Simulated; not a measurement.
# Cu2SiB: a trial structure relaxed, part 2 of 2

Where does this trial cell of Cu2SiB go when cell and atoms are let free?

DFT PBE, scalar-relativistic, plane waves, PAW. The steps go on from the part before.

## (4) Another rough relaxation

The end of the coarse run is made exact in the group found at a tolerance of 0.06 Å and reduced to its primitive cell.

input.yaml reads:

```yaml
crystal:
  lattice:
    - [4.0338014566, 0.0, 0.0]
    - [0.0, 4.0338014566, 0.0]
    - [0.0, 0.0, 3.7170397457]
  atoms:
    - { symbol: Si, position: [0.0, 0.0, 0.5] }
    - { symbol: Cu, position: [0.5, 0.0, 0.0] }
    - { symbol: Cu, position: [0.0, 0.5, 0.0] }
    - { symbol: B, position: [0.0, 0.0, 0.0] }
basis:
  ecutwfc: 420
kpoints:
  mp_grid: { grid: [4, 4, 6] }
hamiltonian:
  xc: pbe
scf:
  occupations: { method: gaussian, width: 0.1 }
  lower_state_search: "off"
output:
  forces: true
  stress: true
  eigenvalues: true
relax:
  adjacent_minimum: "off"
  f_tol: 0.04
  max_steps: 70
  cell: { stress_tol: 0.4 }
```

Launch:

```
$ dft run input.yaml --threads 1 --pin off --max-ram 2560MiB --backend cpu --events-out ev --progress --plain --runs-dir out
```

Log, shortened:

```text
Warning: RAYON_NUM_THREADS=1 ignored (pool sized by the plan → 1); use --threads N
[...]
Pseudopotentials: kind: paw
Pseudopotential: Si, paw, valence charge 4, recommended cutoff 420 eV (normal), Si.paw
Pseudopotential: Cu, paw, valence charge 19, recommended cutoff 420 eV (normal), Cu.paw
Pseudopotential: B, paw, valence charge 3, recommended cutoff 420 eV (normal), B.paw
Functional definition: PBE
[...]
Crystal: 4 atoms, lattice volume = 60.482 Å³
Basis set: ecut = 420 eV, 1181 PW (Γ), exchange–correlation on 54×54×50 points (8 copies of the dense FFT grid, shifted against one another)
Bands: 27, of which v1, the nominal top of the filled ones, is band 23 counted from 1 (22 counted from 0)
Symmetry: 16 space group operations
Space group: P4/mmm (ITA 123), of the structure as read, at distance tolerance 3.9e-5 Å
k-points: 24 of 96
[...]
        0.000000       0.004470       0.000000
        0.000000       0.000000       0.006584
  P = ⅓ Tr σ = 0.0052 GPa (0.052 kbar)
--- Band table (eV; the first three rows and the last of 24) ---
[... band rows left out ...]
[...]
--- Relaxed structure (3 steps of the walk, 3 accepted, 1 SCFs on fresh bases) ---
  F+E_penalty+E_count = -14040.20192370 eV   max|allowed force component| = 1.854e-29 eV/Å   (the final SCF, on the basis selected at the relaxed cell)
  cell:  # Å, volume = 60.1392 Å³
    - [4.013553768187042, 6.927039027349878e-34, 1.3854078054699757e-33]
    - [8.906193035164128e-34, 4.013553768187042, -3.463519513674939e-34]
    - [1.0942423699912676e-33, -3.191540245807864e-34, 3.7333575729832513]
  atoms:
    - { symbol: Si, position: [1.4120322822507738e-34, -2.0398774070285637e-38, 0.4999999999999999] }
    - { symbol: Cu, position: [0.5, 1.3783743050347983e-36, 3.5419413377106082e-37] }
    - { symbol: Cu, position: [1.1516565017965242e-35, 0.5, -2.5299580983649187e-37] }
    - { symbol: B, position: [-1.6368850547169172e-34, -1.605674930389385e-36, -5.059916196730001e-38] }
```

Wall time 23 s (1 thread of Intel Xeon at 2.50GHz (Skylake/Cascade Lake), shared host); peak memory 0.38 GiB.

The steps of the relaxation:

| step | energy from step 1 (eV/cell) | largest force component (eV/Å) | pressure (GPa) | volume (Å³) |
| --- | --- | --- | --- | --- |
| 1 | 0.0000 | 0.0000 | -0.28 | 60.48 |
| 2 | -0.0027 | 0.0000 | -0.18 | 60.33 |
| 3 | -0.0038 | 0.0000 | 0.01 | 60.14 |
| 4 | -0.0036 | 0.0000 | 0.01 | 60.14 |

Step 1 is the start. Step 4 repeats the geometry before it on a plane-wave basis chosen anew for that cell, so its energy need not be comparable with the rows above.

|  | before | after | change |
| --- | --- | --- | --- |
| a (Å) | 4.034 | 4.014 | -0.5 % |
| b (Å) | 4.034 | 4.014 | -0.5 % |
| c (Å) | 3.717 | 3.733 | +0.4 % |
| volume (Å³/atom) | 15.12 | 15.03 | -0.6 % |
| shortest distance (Å) | 1.859 | 1.867 | +0.4 % |
| space group (0.01 Å) | P4/mmm | P4/mmm | same |

The run keeps the 16 symmetry operations of the start, so it could not have lowered the symmetry.

## (5) Full relaxation

The end of the coarse run is made exact in the group found at a tolerance of 0.06 Å and reduced to its primitive cell.

input.yaml reads:

```yaml
crystal:
  lattice:
    - [4.0135537682, 0.0, 0.0]
    - [0.0, 4.0135537682, 0.0]
    - [0.0, 0.0, 3.733357573]
  atoms:
    - { symbol: Si, position: [0.0, 0.0, 0.5] }
    - { symbol: Cu, position: [0.5, 0.0, 0.0] }
    - { symbol: Cu, position: [0.0, 0.5, 0.0] }
    - { symbol: B, position: [0.0, 0.0, 0.0] }
basis:
  ecutwfc: 420
kpoints:
  mp_grid: { grid: [12, 12, 12] }
hamiltonian:
  xc: pbe
scf:
  occupations: { method: gaussian, width: 0.1 }
output:
  forces: true
  stress: true
  eigenvalues: true
  write_density: true
  write_potential: true
  elf: true
  volumetric_format: npy
relax:
  adjacent_minimum: "off"
  f_tol: 0.01
  max_steps: 80
  cell: { stress_tol: 0.05 }
```

Launch:

```
$ dft run input.yaml --threads 1 --pin off --max-ram 2560MiB --backend cpu --events-out ev --progress --plain --runs-dir out
```

Log, shortened:

```text
Warning: RAYON_NUM_THREADS=1 ignored (pool sized by the plan → 1); use --threads N
[...]
[... 5 set-up lines as earlier in the session ...]
[...]
Crystal: 4 atoms, lattice volume = 60.139 Å³
Basis set: ecut = 420 eV, 1181 PW (Γ), exchange–correlation on 54×54×50 points (8 copies of the dense FFT grid, shifted against one another)
Bands: 27, of which v1, the nominal top of the filled ones, is band 23 counted from 1 (22 counted from 0)
[... 2 set-up lines as earlier in the session ...]
k-points: 196 of 1728
[...]
  atom   3  Cu     0.00000000    -0.00000000     0.00000000
  atom   4  B     -0.00000000     0.00000000     0.00000000
[...]
--- Stress (GPa, compression-positive) ---
        0.001889       0.000000       0.000000
        0.000000       0.001889       0.000000
        0.000000       0.000000       0.001585
  P = ⅓ Tr σ = 0.0018 GPa (0.018 kbar)
--- Band table (eV; the first three rows and the last of 196) ---
[... band rows left out ...]
[...]
--- Relaxed structure (3 steps of the walk, 3 accepted, 1 SCFs on fresh bases) ---
  F+E_penalty+E_count = -14040.20058904 eV   max|allowed force component| = 6.291e-29 eV/Å   (the final SCF, on the basis selected at the relaxed cell)
  cell:  # Å, volume = 60.2791 Å³
    - [4.016466875950778, 0.0, 0.0]
    - [0.0, 4.016466875950778, 0.0]
    - [0.0, 0.0, 3.7366161161091336]
  atoms:
    - { symbol: Si, position: [7.322029420260349e-40, 2.196608826078105e-39, 0.5] }
    - { symbol: Cu, position: [0.5, -7.322029420260349e-40, 0.0] }
    - { symbol: Cu, position: [-1.89640561984743e-37, 0.5, 0.0] }
    - { symbol: B, position: [1.8817615610069096e-37, -7.322029420260349e-40, 0.0] }
```

It took 3 min on 1 thread of Intel Xeon at 2.50GHz (Skylake/Cascade Lake), shared host; peak memory 0.56 GiB.

The steps of the relaxation:

```csv
step,E - E(step 1) (eV/cell),largest force component (eV/Å),pressure (GPa),volume (Å³)
1,0.0000,0.0000,0.25,60.14
2,0.0000,0.0000,0.13,60.21
3,0.0000,0.0000,0.00,60.28
4,-0.0001,0.0000,0.00,60.28
```

Step 1 is the start. Step 4 repeats the geometry before it on a plane-wave basis chosen anew for that cell, so its energy need not be comparable with the rows above.

|  | before | after | change |
| --- | --- | --- | --- |
| a (Å) | 4.014 | 4.016 | +0.1 % |
| b (Å) | 4.014 | 4.016 | +0.1 % |
| c (Å) | 3.733 | 3.737 | +0.1 % |
| volume (Å³/atom) | 15.03 | 15.07 | +0.2 % |
| shortest distance (Å) | 1.867 | 1.868 | +0.1 % |
| space group (0.01 Å) | P4/mmm | P4/mmm | same |

Forces and stress were held to the start's 16 operations: a distortion of lower symmetry was not tested.

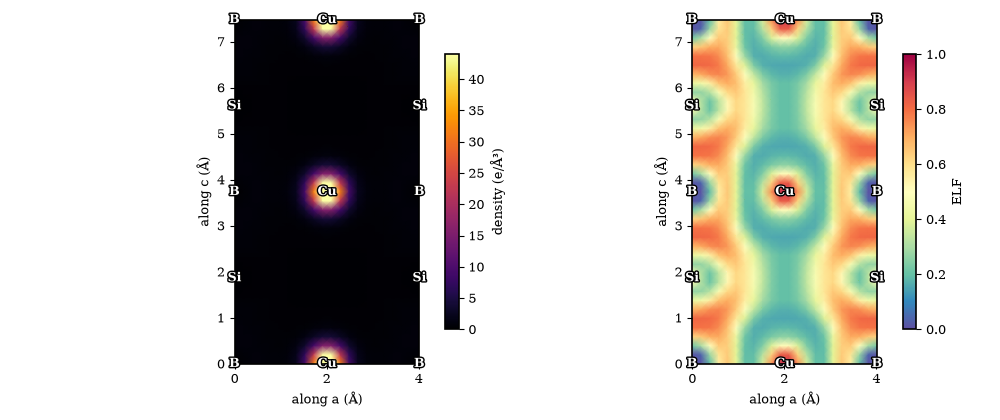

Density (left) and ELF (right) in a lattice plane of the grid's cell (edges 4.02 and 3.74 Å, at 0.000 of the third edge), which holds Si and Cu and B. Only atoms in the plane are labelled; the density scale stops at 44.00 e/Å³. Both are smooth fields of the valence electrons: close to the nuclei they are not physical.

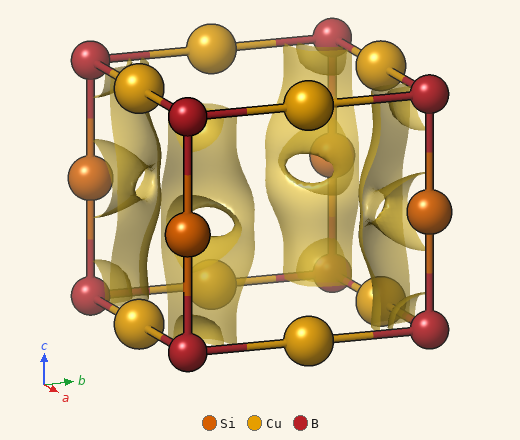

Surface of ELF = 0.59, drawn in one cell.

Maxima of ELF outside the ion cores: 0.81 on the Si–B line, 0.9 Å from Si; 0.65 in the shell around B, 0.8 Å from B.

## (6) What came out

The summary covers parts 1 to 2. Changes of volume or cell count from the first structure of part 1.

| quantity | value |
| --- | --- |
| symmetry at the end (tolerance 0.05 Å) | space group P4/mmm (No. 123) |
| conventional cell | a = 4.016 Å, b = 4.016 Å, c = 3.737 Å, α = 90.00°, β = 90.00°, γ = 90.00° |
| volume | 15.07 Å³/atom |
| energy over the elements | +0.47 eV/atom |
| gap on the mesh | none (metal) |

The space group P4/mmm (No. 123) is kept, and the volume per atom grows by 42.1 % from the first guess. The formation energy is positive, so the separate elements lie lower. No finished test with a distortion of lower symmetry is shown, so the end may be a saddle point.
